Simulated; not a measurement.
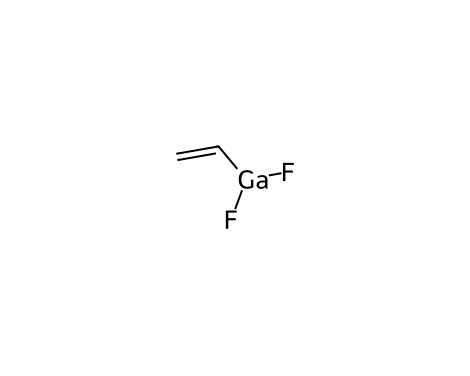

Structural formula above. Computed geometry: PBE0-D4/def2-TZVP optimisation.

Describe the 3D structure.

It has 8 atoms: 2 carbon, 3 hydrogen, 2 fluorine and 1 gallium (C₂H₃F₂Ga). SMILES: `C=[CH][Ga]([F])[F]`. Among its groups: alkene. This geometry has Cs symmetry. All atoms lie on one plane. Coordination: 2 C trigonal planar; 1 Ga trigonal planar.

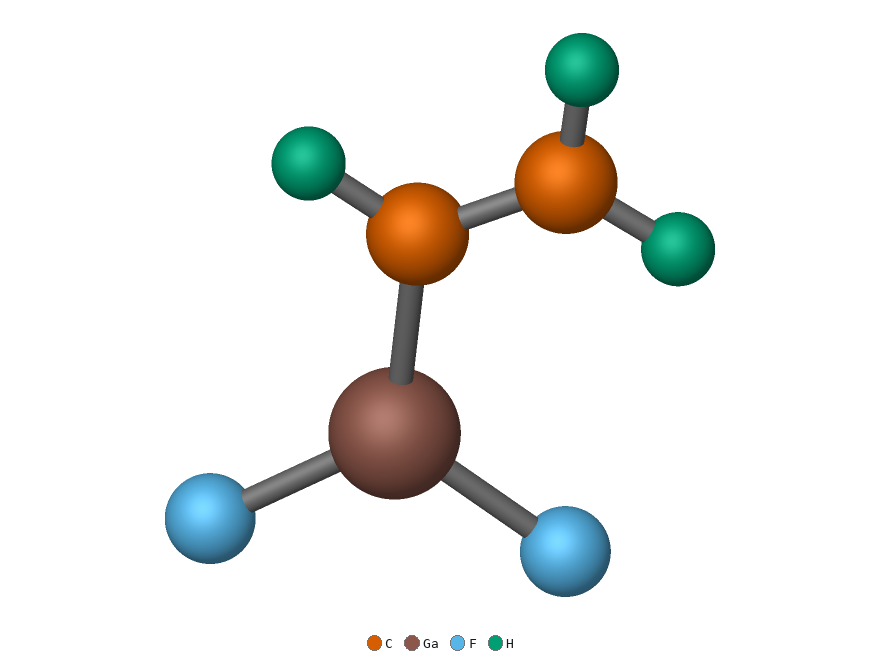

Cost: a run of the PBE0-D4/def2-TZVP relaxation behind this (8 atoms in its input) took 14 s (wall time) on 4 threads of Intel Xeon 6975P-C. The host was shared, and the program was a development build.
